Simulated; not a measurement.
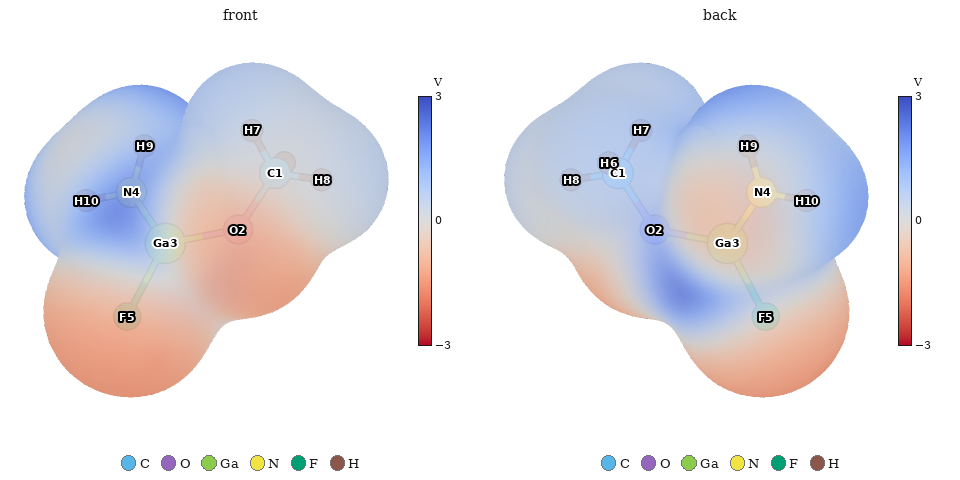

CH$_{5}$FGaNO. The electrostatic potential painted on the density surface at 0.001 e/bohr³, seen from the front and from behind; the colour scale runs from red (negative) to blue (positive).

Geometry: PBE0-D4/def2-TZVP.

Computed with RKS PBE0-D4/def2-TZVPP.

Input

```
crystal:
  periodic: [false, false, false]
  atoms:
    - {symbol: C, position_ang: [-0.155061, -0.789049, -1.546068]}
    - {symbol: O, position_ang: [-0.265784, -1.308353, -0.243011]}
    - {symbol: Ga, position_ang: [-0.063390, -0.289171, 1.188141]}
    - {symbol: N, position_ang: [0.209383, 1.492144, 1.201561]}
    - {symbol: F, position_ang: [-0.254518, -1.116887, 2.712339]}
    - {symbol: H, position_ang: [-0.758058, 0.115899, -1.696881]}
    - {symbol: H, position_ang: [0.884236, -0.554515, -1.809078]}
    - {symbol: H, position_ang: [-0.513518, -1.546839, -2.248163]}
    - {symbol: H, position_ang: [0.540352, 1.983202, 0.388879]}
    - {symbol: H, position_ang: [0.459359, 1.962368, 2.055183]}
basis:
  gaussian: {orbitals: def2-TZVPP}
hamiltonian: {xc: pbe0, dispersion: d4}
output: {orbitals: {seedname: orbitals}}
```

Run with:

```sh
dft run in.yaml --threads 4 --pin off --events-out ev --progress --plain --max-ram 10444MiB
```

### Which sites attract a positive test charge, and which a negative one?

A positive charge is drawn to the negative regions and a negative charge to the positive ones. The most negative region (about −1.4 V, or −32 kcal/mol for a unit charge) lies over F5, the most positive (about +2.0 V, or +46 kcal/mol for a unit charge) over Ga3.

The PBE0-D4/def2-TZVPP single point behind this (10 atoms in its input) took 2.5 s of wall time on 4 threads of Arm Neoverse V2. The host was shared with other jobs. The program was a development build.
